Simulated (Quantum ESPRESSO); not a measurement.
# Bands of BiTeI along high-symmetry lines

A single layer of BiTeI with a hexagonal cell, 3.8 Å from its lowest to its highest nuclei, a = 4.427 Å in the plane. The bands below were computed with PBE in Quantum ESPRESSO (a plane-wave cutoff of 1197 eV). Dots are the computed points. Zero is the top of the valence band.

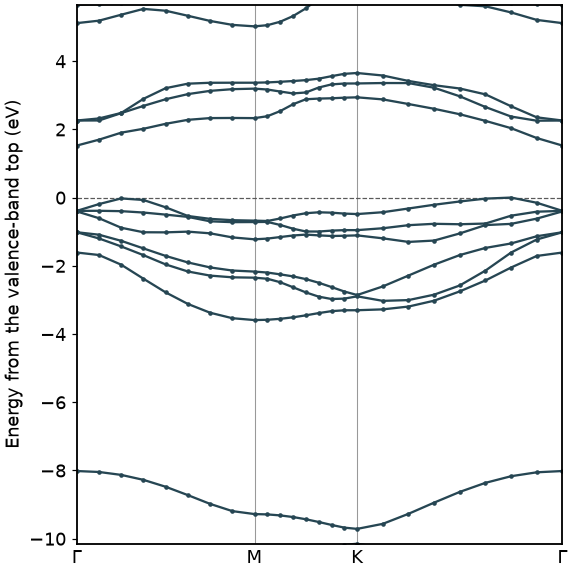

On the lines shown, the highest filled state is between Γ and K (about 25 % of the way from Γ), the lowest empty one at Γ. That makes an indirect gap of 1.52 eV. Vertical transitions start at 1.89 eV, between Γ and M (about 13 % of the way from Γ). The top valence bands (6 of them) reach down to −3.6 eV. A gap of 4.4 eV parts them from the next set. Gaps from PBE tend to fall short of measured ones, often by a third or more. Spin–orbit coupling is left out.

```
point  highest filled (eV)  lowest empty (eV)  difference (eV)
    Γ                −0.39               1.52             1.91
    M                −0.68               2.33             3.01
    K                −0.48               2.94             3.42
```

Measured cost of this study's runs, whether or not they are used above (Quantum ESPRESSO's pw.x, PBE, BiTeI, 3 atoms, cutoff 88 Ry), all on 8 MPI ranks of Arm Neoverse V2, shared host:

| run | k-mesh | wall time |
| --- | --- | --- |
| SCF | 9×9×1 | 40 s |
| bands at fixed density | – | 16 s |

Each time is that of one step. Some steps read the files of earlier runs, which need not all be listed here.

[This study's Quantum ESPRESSO runs used version 7.5.]
